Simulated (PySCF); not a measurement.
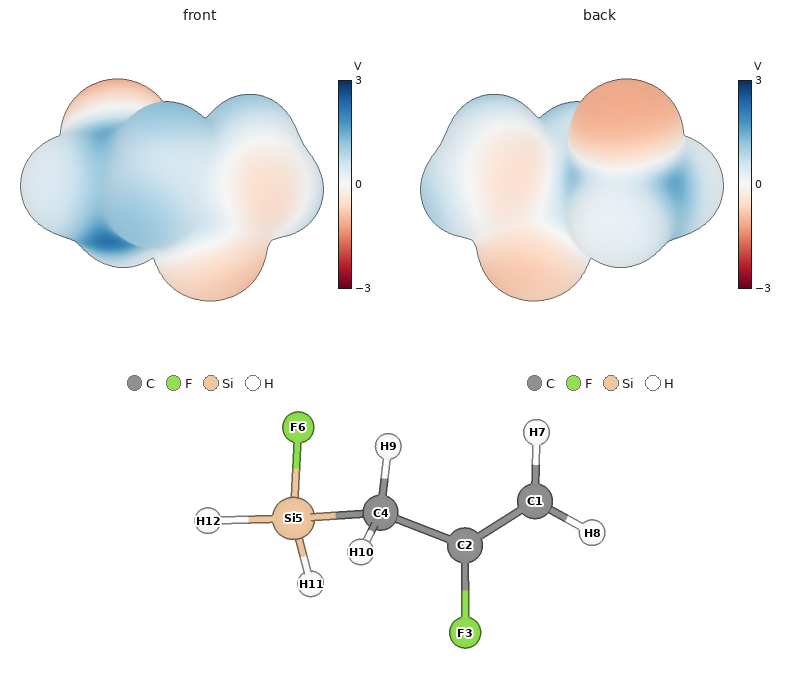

Figure. C₃H₆F₂Si (SMILES C=C(F)C[SiH2]F). The electrostatic potential painted on the density surface at 0.002 e/bohr³, seen from the front and from behind; red is negative and blue positive. The bare structure is drawn below in the same view.

Geometry: GFN2-xTB, dihedral held.

All numbers below come from PBE0/pcSseg-1, SCF density, gas phase, non-relativistic (PySCF).

The calculation's input:

```
{"job": {"kind": "nmr", "xc": "PBE0", "basis": "pcSseg-1", "pop": false}, "charge": 0, "multiplicity": 1}
C      2.062578     0.146007    -0.206572
C      0.960564    -0.532565     0.050000
F      0.848008    -1.807232    -0.410129
C     -0.255165    -0.084990     0.776058
Si    -1.721293     0.215611    -0.416191
F     -1.611777     1.761810    -0.857547
H      2.176815     1.155708     0.137789
H      2.871609    -0.289804    -0.763811
H     -0.027849     0.826143     1.327087
H     -0.527641    -0.857859     1.496733
H     -1.624984    -0.548418    -1.645302
H     -2.989545     0.114849     0.289087
```

Run with:

```sh
OMP_NUM_THREADS=1 python probes_run.py task.json out
```

> Describe the electrostatic potential map.

The most negative region (about −1.1 V) lies over F6, the most positive (about +2.0 V) over Si5.

> What dipole moment does the calculation give?

Its dipole moment is 1.35 D.

Cost: the PBE0/pcSseg-1 NMR shielding run behind this (12 atoms in its input) took 27 s of wall time on one thread of Arm Neoverse N1, with a peak memory of 0.68 GiB. The host was shared with other jobs.
